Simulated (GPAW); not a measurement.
# Mg/Au(110): work function by functional and basis, part 2 of 2

Wanted: work functions and dipole of Mg/Au(110), with the cost of each level.

GPAW 26.7.0; GPAW, PAW setups; slab in vacuum, relaxation (the session's first sound run).

So far, upper work function (eV): step 2 (relaxing the atoms, PBE, GPAW) 3.21; step 3 (the slab's potential, PBE, GPAW) 3.21; step 4 (self-consistent run: xc = "vdW-DF2", GPAW, PAW setups, GPAW) 3.52; step 5 (OptPBE vdW: xc = "optPBE-vdW", GPAW, PAW setups, GPAW) 3.40.

## 6. Self-consistent run: xc = "LDA"

The same geometry under LDA, to see how far the functional moves the levels against the vacuum.

run.py

```python
import json
import numpy as np
from ase import Atoms
from gpaw import GPAW, PW

slab = Atoms(
    ['Au', 'Au', 'Au', 'Au', 'Au', 'Mg'],
    positions=[
        [0.00000, 0.00000, 9.00000],
        [2.04000, 1.44250, 10.44250],
        [0.00000, 0.00000, 11.88500],
        [2.04000, 1.44250, 13.44881],
        [-0.00000, -0.00000, 15.19985],
        [2.04000, 1.44250, 16.28987]],
    cell=[[4.08, 0.0, 0.0], [0.0, 2.885, 0.0], [0.0, 0.0, 25.25894]],
    pbc=[True, True, False])

slab.calc = GPAW(mode=PW(400), xc='LDA', kpts={'size': (8, 11, 1), 'gamma': True},
                 occupations={'name': 'fermi-dirac', 'width': 0.1}, nbands='200%',
                 convergence={'density': 1e-05}, maxiter=200,
                 poissonsolver={'dipolelayer': 'xy'},
                 symmetry={'tolerance': 1e-3}, txt='slab.txt')
result = {}
energy = slab.get_potential_energy()
fermi = slab.calc.get_fermi_level()
v = slab.calc.get_electrostatic_potential().mean((0, 1)) - fermi
n = slab.calc.get_pseudo_density().mean((0, 1))
L = slab.cell[2, 2]
z = np.arange(len(v)) * L / len(v)
low, high = slab.positions[:, 2].min(), slab.positions[:, 2].max()
below, above = np.interp([low - 6.8, high + 6.8], z, v)
slopes = [np.interp(x, z, np.gradient(v, z)) for x in (low - 6.8, high + 6.8)]
eps = np.array([[slab.calc.get_eigenvalues(k, s) for k in range(len(slab.calc.get_ibz_k_points()))]
                for s in range(slab.calc.get_number_of_spins())]) - fermi
top, bottom = eps[eps < 0].max(), eps[eps > 0].min()
dipole = slab.get_dipole_moment()[2]
print(f'energy {energy:.4f} eV, Fermi level {fermi:.4f} eV, dipole {dipole:.5f} e A')
print(f'potential 6.8 A off the faces, from the Fermi level: lower {below:.4f} eV, upper {above:.4f} eV')
print(f'slope of the potential there: lower {slopes[0]:.5f}, upper {slopes[1]:.5f} eV/A')
print(f'nearest levels on the mesh: {top:.4f} and {bottom:.4f} eV')
print('magnetic moment', round(slab.get_magnetic_moment(), 3))
result.update(energy=energy, fermi=fermi, dipole=dipole, below=below, above=above, slopes=slopes, edges=[top, bottom],
              z=z.tolist(), v=v.tolist(), n=n.tolist(), positions=slab.positions.tolist(),
              forces=slab.get_forces(apply_constraint=False).tolist(), moments=slab.get_magnetic_moments().tolist())
json.dump(result, open('result.json', 'w'))
```

Launch:

```bash
$ OMP_NUM_THREADS=1 OPENBLAS_NUM_THREADS=1 python run.py
```

Output:

```text
energy -22.5936 eV, Fermi level 0.1454 eV, dipole 0.13180 e A
potential 6.8 A off the faces, from the Fermi level: lower 5.4105 eV, upper 3.3790 eV
slope of the potential there: lower 0.00001, upper 0.00004 eV/A
nearest levels on the mesh: -0.0271 and 0.0219 eV
magnetic moment 0.0
```

Wall time 6.3 min (1 thread of Arm Neoverse V2, shared host); peak memory 0.4 GiB.

This step gave:

```yaml
dipole_along_the_normal: 0.1318 e·Å
levels_nearest_the_fermi_level_on_the_mesh: -0.02711, 0.02190 eV from the Fermi level
upper_work_function: 3.379 eV
lower_work_function: 5.411 eV
```

The upper face's work function is 3.379 eV, against 3.212 eV in the first plane-wave PBE run at this geometry.

## 7. Self-consistent run: xc = "revPBE"

The same geometry under revPBE, to see how far the functional moves the levels against the vacuum.

run.py, as its differences from that of step 6:

```diff
@@ -17,3 +17,3 @@
 
-slab.calc = GPAW(mode=PW(400), xc='LDA', kpts={'size': (8, 11, 1), 'gamma': True},
+slab.calc = GPAW(mode=PW(400), xc='revPBE', kpts={'size': (8, 11, 1), 'gamma': True},
                  occupations={'name': 'fermi-dirac', 'width': 0.1}, nbands='200%',
```

Output:

```text
energy -14.3755 eV, Fermi level 0.5765 eV, dipole 0.11160 e A
potential 6.8 A off the faces, from the Fermi level: lower 4.8437 eV, upper 3.1226 eV
slope of the potential there: lower -0.00001, upper 0.00001 eV/A
nearest levels on the mesh: -0.0238 and 0.0228 eV
magnetic moment 0.0
```

It took 7.2 min on 1 thread; peak memory 0.4 GiB.

This step gave:

```
dipole along the normal                    : 0.1116 e·Å
levels nearest the Fermi level on the mesh : -0.02377, 0.02277 eV from the Fermi level
upper work function                        : 3.123 eV
lower work function                        : 4.844 eV
```

The electrostatic potential energy of an electron (without an applied field's), less the Fermi level, planar mean oscillates, so the rows of the table below give means over windows of 1.58 Å about each position, cut where the curve ends. Its maxima inside the range that stand out by 2 % of the span (Å: eV): 2.6: 4.84, 9.7: -6.05, 11.2: -6.33, 12.6: -4.69, 14.3: -2.67. Its minima: 9.1: -12.8, 10.4: -13.6, 11.9: -13.5, 13.5: -13.2, 15.3: -15.0.

Electrostatic potential energy of an electron (without an applied field's), less the Fermi level, planar mean against z; means over each step:

```tsv
z (Å)	electrostatic potential energy of an electron (without an applied field's), less the Fermi level, planar mean (eV)
0.79	4.74
2.37	4.84
3.95	4.84
5.53	4.84
7.11	4.43
8.69	-6.35
10.27	-9.56
11.85	-9.28
13.43	-8.50
15.01	-9.65
16.59	-4.61
18.17	2.51
19.75	3.10
21.33	3.12
22.91	3.12
24.49	3.18
```

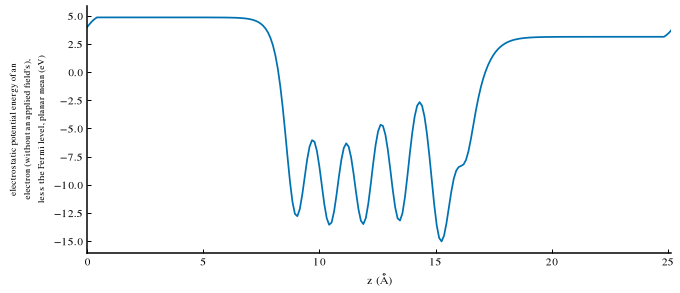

Electrostatic potential energy of an electron (without an applied field's), less the Fermi level, planar mean, plotted against z.

The upper face's work function is 3.123 eV, against 3.212 eV in the first plane-wave PBE run at this geometry.

## 8. Self-consistent run: xc = "RPBE"

The same geometry under RPBE, to see how far the functional moves the levels against the vacuum.

run.py, as its differences from that of step 7:

```diff
@@ -17,3 +17,3 @@
 
-slab.calc = GPAW(mode=PW(400), xc='revPBE', kpts={'size': (8, 11, 1), 'gamma': True},
+slab.calc = GPAW(mode=PW(400), xc='RPBE', kpts={'size': (8, 11, 1), 'gamma': True},
                  occupations={'name': 'fermi-dirac', 'width': 0.1}, nbands='200%',
```

Output:

```text
energy -13.8893 eV, Fermi level 0.5964 eV, dipole 0.11062 e A
potential 6.8 A off the faces, from the Fermi level: lower 4.8250 eV, upper 3.1190 eV
slope of the potential there: lower -0.00001, upper 0.00001 eV/A
nearest levels on the mesh: -0.0232 and 0.0218 eV
magnetic moment 0.0
```

Wall time 4.6 min (1 thread); peak memory 0.4 GiB.

Numbers from this step:

```
dipole along the normal                    : 0.1106 e·Å
levels nearest the Fermi level on the mesh : -0.02320, 0.02178 eV from the Fermi level
upper work function                        : 3.119 eV
lower work function                        : 4.825 eV
```

The upper face's work function is 3.119 eV, against 3.212 eV in the first plane-wave PBE run at this geometry.

## 9. Real-space grid: mode = "fd"

A real-space grid is a second complete basis, so it checks the plane-wave result.

run.py, as its differences from that of step 8:

```diff
@@ -3,3 +3,3 @@
 from ase import Atoms
-from gpaw import GPAW, PW
+from gpaw import GPAW
 
@@ -17,3 +17,3 @@
 
-slab.calc = GPAW(mode=PW(400), xc='RPBE', kpts={'size': (8, 11, 1), 'gamma': True},
+slab.calc = GPAW(mode='fd', h=0.18, xc='PBE', kpts={'size': (8, 11, 1), 'gamma': True},
                  occupations={'name': 'fermi-dirac', 'width': 0.1}, nbands='200%',
```

Output:

```text
energy -17.2055 eV, Fermi level -4.1068 eV, dipole 0.11634 e A
potential 6.8 A off the faces, from the Fermi level: lower 5.0010 eV, upper 3.2125 eV
slope of the potential there: lower -0.00000, upper 0.00002 eV/A
nearest levels on the mesh: -0.0229 and 0.0208 eV
magnetic moment 0.0
```

Elapsed: 33 min, on 1 thread; peak memory 2.3 GiB.

Numbers from this step:

```
dipole along the normal                    : 0.1163 e·Å
levels nearest the Fermi level on the mesh : -0.02285, 0.02076 eV from the Fermi level
upper work function                        : 3.213 eV
lower work function                        : 5.001 eV
```

The electrostatic potential energy of an electron (without an applied field's), less the Fermi level, planar mean oscillates, so the rows of the table below give means over windows of 1.58 Å about each position, cut where the curve ends. Its maxima inside the range that stand out by 2 % of the span (Å: eV): 3.2: 5.00, 9.7: -5.95, 11.2: -6.26, 12.6: -4.60, 14.3: -2.61. Its minima: 9.0: -12.7, 10.5: -13.5, 11.9: -13.4, 13.4: -13.1, 15.2: -15.0.

Table of electrostatic potential energy of an electron (without an applied field's), less the Fermi level, planar mean by z; means over each step:

```tsv
z (Å)	electrostatic potential energy of an electron (without an applied field's), less the Fermi level, planar mean (eV)
0.79	4.98
2.37	5.00
3.95	5.00
5.53	5.00
7.11	4.58
8.69	-6.24
10.27	-9.47
11.85	-9.20
13.43	-8.41
15.01	-9.56
16.59	-4.51
18.17	2.60
19.75	3.19
21.33	3.21
22.91	3.21
24.49	3.21
```

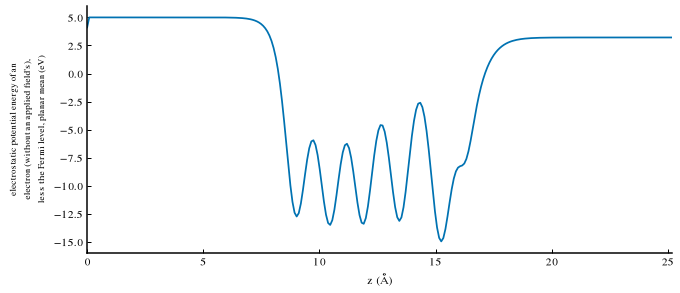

Electrostatic potential energy of an electron (without an applied field's), less the Fermi level, planar mean, plotted against z.

The upper face's work function is 3.213 eV, against 3.212 eV in the first plane-wave PBE run at this geometry.

## 10. Atomic orbitals: mode = "lcao"

Atom-centred orbitals end a few angstrom from the surface, which tests how much the density's tail matters.

run.py, as its differences from that of step 9:

```diff
@@ -17,4 +17,4 @@
 
-slab.calc = GPAW(mode='fd', h=0.18, xc='PBE', kpts={'size': (8, 11, 1), 'gamma': True},
-                 occupations={'name': 'fermi-dirac', 'width': 0.1}, nbands='200%',
+slab.calc = GPAW(mode='lcao', basis='dzp', h=0.18, xc='PBE', kpts={'size': (8, 11, 1), 'gamma': True},
+                 occupations={'name': 'fermi-dirac', 'width': 0.1}, nbands='120%',
                  convergence={'density': 1e-05}, maxiter=200,
```

Output:

```text
energy -14.6653 eV, Fermi level -3.9868 eV, dipole 0.07225 e A
potential 6.8 A off the faces, from the Fermi level: lower 4.5421 eV, upper 3.4314 eV
slope of the potential there: lower -0.00000, upper -0.00000 eV/A
nearest levels on the mesh: -0.0068 and 0.0124 eV
magnetic moment 0.0
```

Elapsed: 4.5 min, on 1 thread; peak memory 0.41 GiB.

Numbers from this step:

| Property | Result |
| --- | --- |
| dipole along the normal | 0.07225 e·Å |
| levels nearest the Fermi level on the mesh | -0.006843, 0.01239 eV from the Fermi level |
| upper work function | 3.431 eV |
| lower work function | 4.542 eV |

The electrostatic potential energy of an electron (without an applied field's), less the Fermi level, planar mean oscillates, so the rows of the table below give means over windows of 1.44 Å about each position, cut where the curve ends. Its maxima inside the range that stand out by 2 % of the span (Å: eV): 5.2: 4.54, 9.7: -6.27, 11.2: -6.57, 12.6: -4.81, 14.3: -2.81. Its minima: 9.0: -13.0, 10.5: -13.9, 11.9: -13.7, 13.4: -13.3, 15.2: -15.3.

Electrostatic potential energy of an electron (without an applied field's), less the Fermi level, planar mean against z; means over each step:

```tsv
z (Å)	electrostatic potential energy of an electron (without an applied field's), less the Fermi level, planar mean (eV)
0.72	4.52
2.16	4.54
3.60	4.54
5.04	4.54
6.48	4.51
7.92	1.24
9.36	-9.46
10.80	-10.2
12.24	-9.23
13.68	-8.56
15.12	-10.7
16.56	-4.97
18.00	2.59
19.44	3.40
20.88	3.43
22.32	3.43
23.76	3.43
```

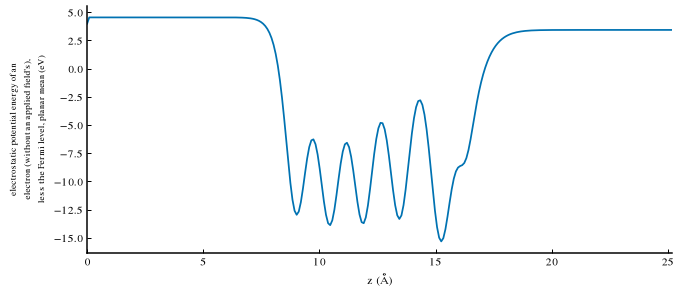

Electrostatic potential energy of an electron (without an applied field's), less the Fermi level, planar mean, plotted against z.

The upper face's work function is 3.431 eV, against 3.212 eV in the first plane-wave PBE run at this geometry.

## 11. The ladder

Times are for 1 thread of Arm Neoverse V2, shared host. Results by setting:

```tsv
no.	run	upper work function (eV)	lower work function (eV)	time	memory (GiB)
1	pw	3.212	5.003	5.5 min	0.4
2	vdW DF2	3.523	5.396	12 min	0.57
3	optPBE vdW	3.396	5.184	4.5 min	0.57
4	LDA	3.379	5.411	6.3 min	0.4
5	revPBE	3.123	4.844	7.2 min	0.4
6	RPBE	3.119	4.825	4.6 min	0.4
7	fd	3.213	5.001	33 min	2.3
8	lcao	3.431	4.542	4.5 min	0.41
```

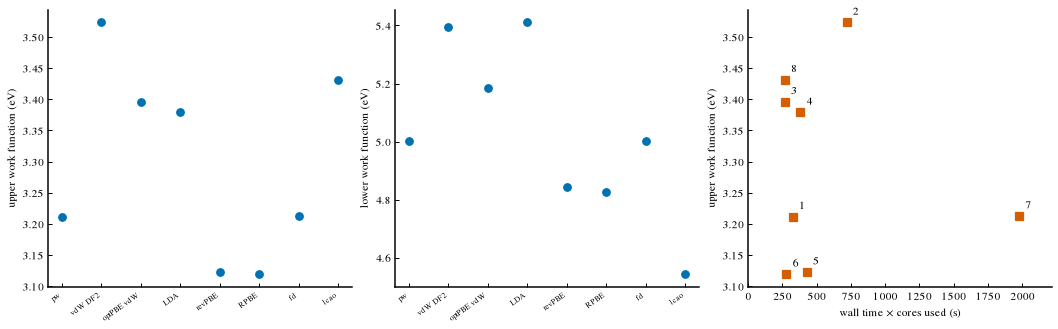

The series as plots; the last panel sets the first result against cost, with the runs numbered as in the table.

## 12. Side by side

Results and costs are gathered.

This step: comparison of work functions, dipole and cost (GPAW 26.7.0).

Ladder, by row:

```tsv
step	code	work function, upper (eV)	work function, lower (eV)	dipole (e Å)	wall time (s)	peak memory (GiB)	threads
pw	GPAW	3.212	5.003	0.1162	330.7	0.4	1
vdW-DF2	GPAW	3.523	5.396	0.1215	718.6	0.57	1
optPBE-vdW	GPAW	3.396	5.184	0.1159	268.6	0.57	1
LDA	GPAW	3.379	5.41	0.1318	378.6	0.4	1
revPBE	GPAW	3.123	4.844	0.1116	429.4	0.4	1
RPBE	GPAW	3.119	4.825	0.1106	277.5	0.4	1
fd	GPAW	3.213	5.001	0.1163	1978	2.33	1
lcao	GPAW	3.431	4.542	0.07225	268.2	0.41	1
```

## 13. A changed run

One more run, with changed settings.

This step: GPAW, PAW setups; slab in vacuum (GPAW 26.7.0).

run.py, as its differences from that of step 10:

```diff
@@ -3,3 +3,3 @@
 from ase import Atoms
-from gpaw import GPAW
+from gpaw import GPAW, PW
 
@@ -17,5 +17,5 @@
 
-slab.calc = GPAW(mode='lcao', basis='dzp', h=0.18, xc='PBE', kpts={'size': (8, 11, 1), 'gamma': True},
-                 occupations={'name': 'fermi-dirac', 'width': 0.1}, nbands='120%',
-                 convergence={'density': 1e-05}, maxiter=200,
+slab.calc = GPAW(mode=PW(400), xc='PBE', kpts={'size': (8, 11, 1), 'gamma': True},
+                 occupations={'name': 'fermi-dirac', 'width': 0.1}, nbands='100%',
+                 convergence={'density': 1e-05}, maxiter=100,
                  poissonsolver={'dipolelayer': 'xy'},
```

Output:

```text
gpaw.KohnShamConvergenceError
```

The job ended after 9.7 min (1 thread; peak memory 0.31 GiB).

No converged result was reached; the numbers in the log don't describe the system.

The fault put into the input: too few bands, under a cap of 100 iterations, which ended the run (nbands = "100 % of the filled bands").

## 14. Summary of results

| Property | Result |
| --- | --- |
| work function, upper and lower face | 3.212 and 5.003 eV |
| dipole along the normal | 0.116 e Å |

What this shows: With plane waves and PBE the work function is 3.21 eV on the upper face and 5.00 eV on the lower. The two faces differ by 1.8 eV, the step that the slab's dipole makes (e p/(ε0 A) gives 1.8 eV), so the dipole layer is needed. Over the sound runs of the table the upper face's work function spans 3.119 (RPBE) to 3.523 eV (vdW-DF2). Atomic orbitals miss the plane-wave value by 0.22 eV, since they describe the tail of the density in the vacuum poorly. The cell of 11.8 Å² holds one Mg, started on one chosen site; other sites and coverages weren't tried. The in-plane lattice was kept as typed, which isn't the functional's own and leaves some strain; spin-orbit coupling and temperature are left out.

[Logs are printed without paths, hosts, clocks, repeated set-up lines and the standing remarks that a program may print on its own settings, such as how far it seeks lower states.]

[Hosts, paths, dates, database ids (printed as entryN), source tags and the programs' standing remarks are cut or masked in the printed files.]
